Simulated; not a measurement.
FGaH₃NS

Input

```
crystal:
  periodic: [false, false, false]
  atoms:
    - { symbol: "N", position_ang: [0.9387, 1.2254, 0.0309] }
    - { symbol: Ga, position_ang: [0.7078, -0.3702, 0.5441] }
    - { symbol: F, position_ang: [0.38211, -1.34838, 1.06309] }
    - { symbol: S, position_ang: [2.27993, -1.41726, 1.96356] }
    - { symbol: H, position_ang: [-0.0018, 1.492, 0.4904] }
    - { symbol: H, position_ang: [0.6481, 1.1089, -0.9827] }
    - { symbol: H, position_ang: [3.17854, -0.33819, 1.78374] }
basis:
  gaussian: { orbitals: def2-SVP }
hamiltonian:
  xc: pbe
  dispersion: d4
relax:
  f_tol: 0.015
  max_steps: 40
output:
  orbitals: {}
```

Command:

```sh
dft run input.yaml --threads 2 --pin off --max-ram 3072MiB --backend cpu --events-out ev --progress --plain --runs-dir out
```

The fields are those of the run's last geometry, not of the input's.

Level of theory: RKS PBE-D4/def2-SVP.

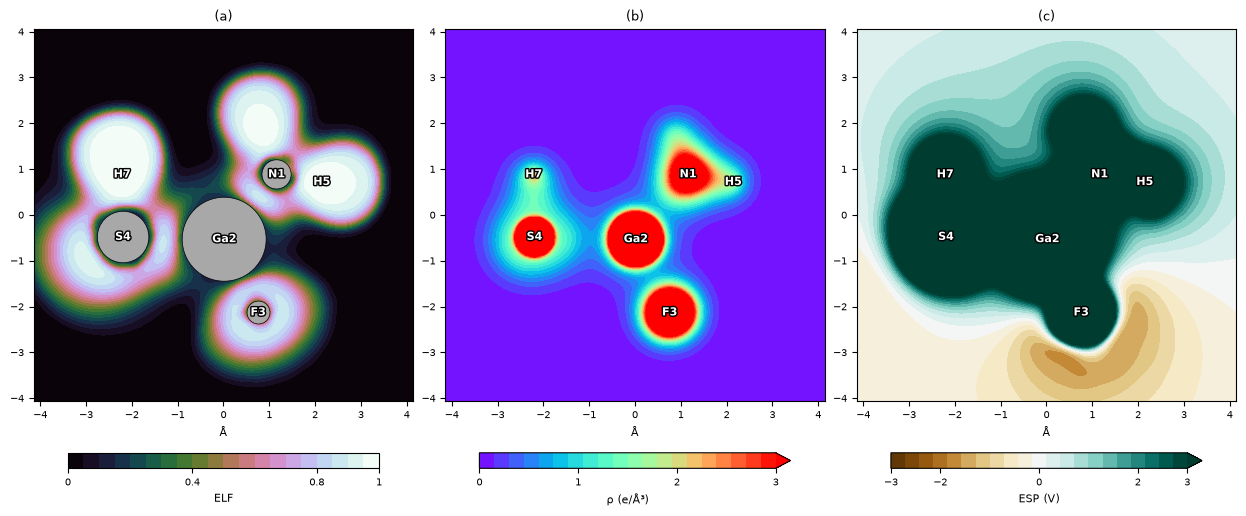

Figure 1. (a) electron localisation function; (b) total electron density; (c) electrostatic potential on the plane of atoms Ga2, S4 and H7. Grey discs cover the atomic cores in the ELF map.

### Describe what can be read from this map.

- Atoms in the plane: N, Ga, F, S and H.
- Ga–F (1.77 Å): the density is about 0.81 e/Å³ at the midpoint; the ELF peaks at about 0.80 in the valence shell of F, 0.5 Å from its nucleus, and is about 0.20 at the midpoint.
- Ga–N (1.82 Å): ρ at the midpoint is about 0.9 e/Å³; the ELF peaks at about 0.85 in the valence shell of N, 0.6 Å from its nucleus, and is about 0.35 at the midpoint.
- Ga–S (2.21 Å): ρ is about 0.67 e/Å³ halfway; the ELF peaks at about 0.85 in the valence shell of S, 0.9 Å from its nucleus, and is about 0.65 at the midpoint.
- N–H (1.02 Å): ρ is about 2.7 e/Å³ halfway; the ELF climbs to about 1 towards the hydrogen, as it does in any bond to H (a covalent bond by its length).
- S–H (1.36 Å): ρ is about 1.4 e/Å³ halfway; the ELF climbs to about 1 towards the hydrogen.
- The ELF also peaks beside F3 and S4, away from the bonds: lone-pair regions.
- In this plane, outside the dense part of the molecule, the potential is most negative (−1.7 V) near F3.

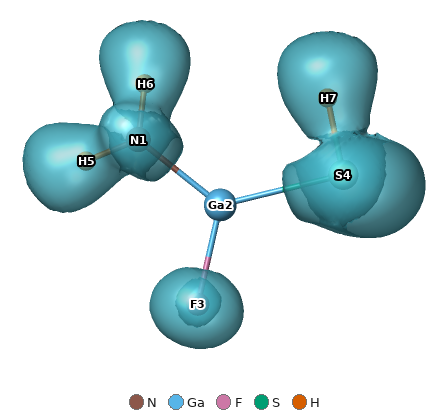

Figure 2. Isosurface of the electron localisation function at 0.75 (cyan), seen across its widest extent. Only the valence region is drawn (cores and ρ < 0.01 e/Å³ removed).

### What do the ELF domains correspond to?

The surface consists of one region wrapped around F (its valence shell), one joined region spread over several atoms (H, N), in which their bonds and any lone pairs are merged and one joined region spread over several atoms (H, S), in which their bonds and any lone pairs are merged.

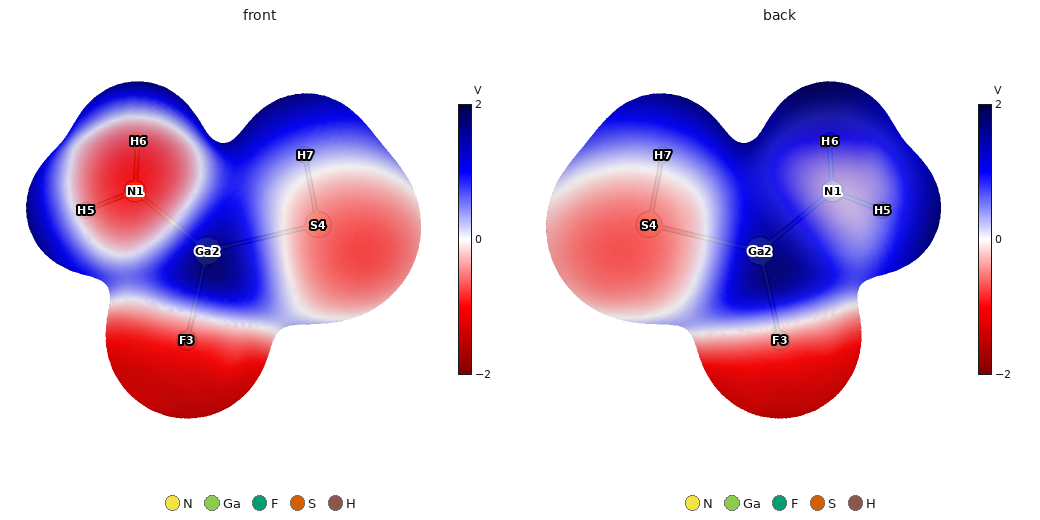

Figure 3. The molecular electrostatic potential painted on the density surface at 0.002 e/bohr³, seen from the front and from behind; red is negative and blue positive.

### Which sites attract a positive test charge, and which a negative one?

A positive charge is drawn to the negative regions and a negative charge to the positive ones. The most negative region (about −1.5 V) lies over F3, the most positive (about +1.9 V) over H6.

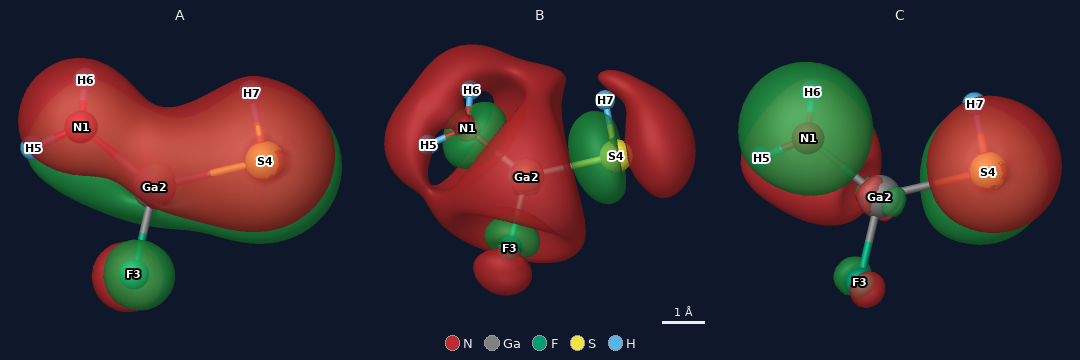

Figure 4. Three frontier orbitals at ±0.06 Å⁻³ᐟ² (green and red are the two phases), in no order.

### Which picture is the HOMO−1, the HOMO and the LUMO?

A is the HOMO−1 (−6.65 eV). It lies mainly on S4 (about 55 %), N1 (about 20 %) and Ga2 (about 15 %); largely a combination of lone pairs on S4 and N1. C is the HOMO (−6.10 eV). It lies mainly on N1 (about 50 %), S4 (about 35 %) and Ga2 (about 10 %); largely a combination of lone pairs on N1 and S4. B is the LUMO (−1.57 eV). By Hirshfeld shares it lies mainly on Ga2 (about 45 %), S4 (about 20 %), N1 (about 15 %) and F3 (about 10 %).

### What is the HOMO–LUMO gap?

4.53 eV between the orbital energies.

Run time: the PBE-D4/def2-SVP relaxation behind this (7 atoms in its input) took 16 s (wall time) on 2 threads of Intel Xeon Platinum 8581C (Emerald Rapids), with a peak memory of 0.17 GiB. The host was shared, and the program was a development build.
